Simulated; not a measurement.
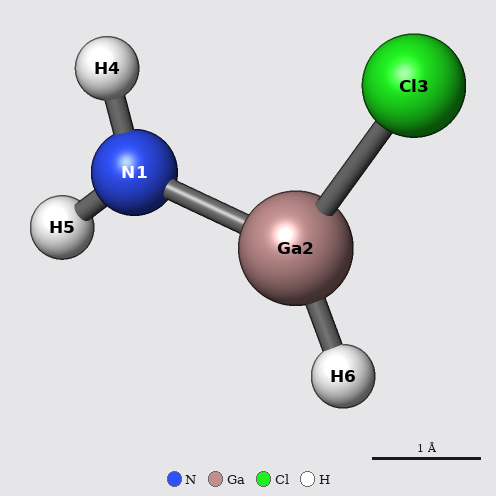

Figure made from data computed with an electronic-structure code.

Geometry: relaxed with PBE0-D4/def2-TZVP with one coordinate held away from its value at the minimum.

Q: How are the neighbours of atom 1 arranged?

A: N1 has 3 neighbours (Ga2 at 1.80, H4 at 1.01, H5 at 1.01 Å); the arrangement is trigonal planar.

Q: How are the neighbours of atom 2 arranged?

A: Ga2 has 3 neighbours (N1 at 1.80, Cl3 at 2.16, H6 at 1.27 Å); the arrangement is trigonal planar.

The run behind this (6 atoms in its input) took 16 s of wall time on 2 threads (processor not recorded). The program was a development build.
